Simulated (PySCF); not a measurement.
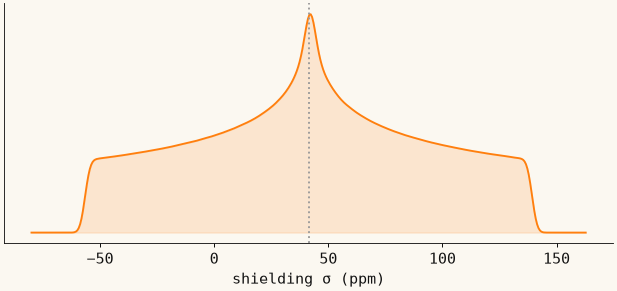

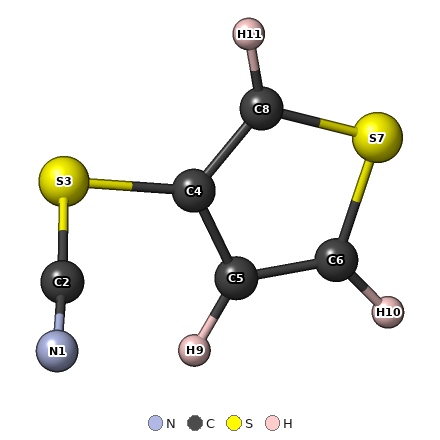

Static powder pattern (¹³C) from GIAO shielding tensors of C₅H₃NS₂, SMILES N#CSc1ccsc1, ωB97X-D/pcSseg-2, PySCF 2.14.0, at a PBE0-D3(BJ)/def2-TZVP geometry (no frequency check); absolute shielding, one fixed geometry of the isolated molecule without any motion, no dipolar terms. The dotted line is the isotropic value; skew is 3(σiso − σ22)/span.

**The pattern belongs to C8. Give the principal values, span and skew.**

C8: σ11, σ22, σ33 = −57, 42, 139 ppm, isotropic 42, span 196 ppm, skew −0.01.

Note: one conformer of a flexible molecule.

The wB97X-D/pcSseg-2 NMR shielding run behind this (11 atoms in its input) took 73 s of wall time on one thread of Arm Neoverse V1, with a peak memory of 1.7 GiB. The host was shared with other jobs, which can slow a run.
